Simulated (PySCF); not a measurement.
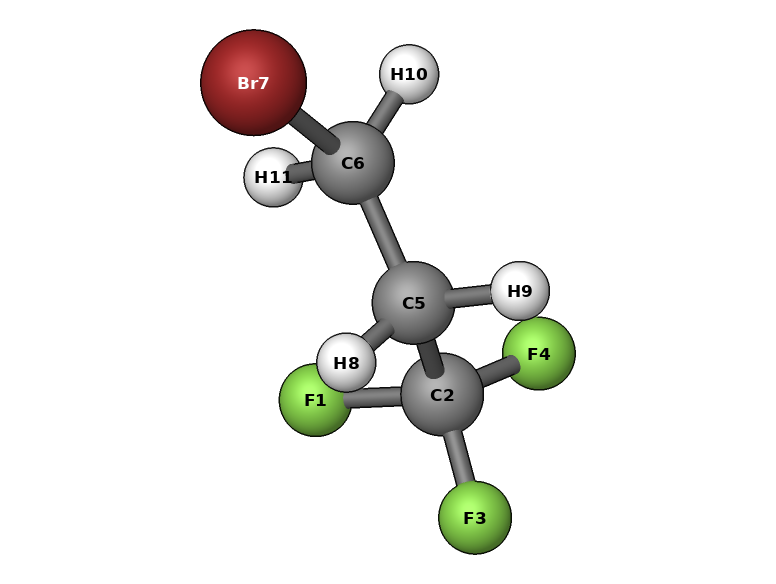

The questions are on isotropic NMR shieldings of the H atoms. Geometry: a frame of a GFN2-xTB molecular-dynamics simulation, not a minimum. Level of theory: GIAO PBE0/pcSseg-1 NMR shielding, non-relativistic, gas phase (PySCF 2.14.0).

Give the isotropic NMR shieldings of the H atoms atom by atom.

```csv
atom,σ (ppm)
H8,30.77
H9,26.83
H10,27.05
H11,26.50
```

Timing: the PBE0/pcSseg-1 NMR shielding run behind this (11 atoms in its input) took 55 s of wall time on one thread (processor not recorded).
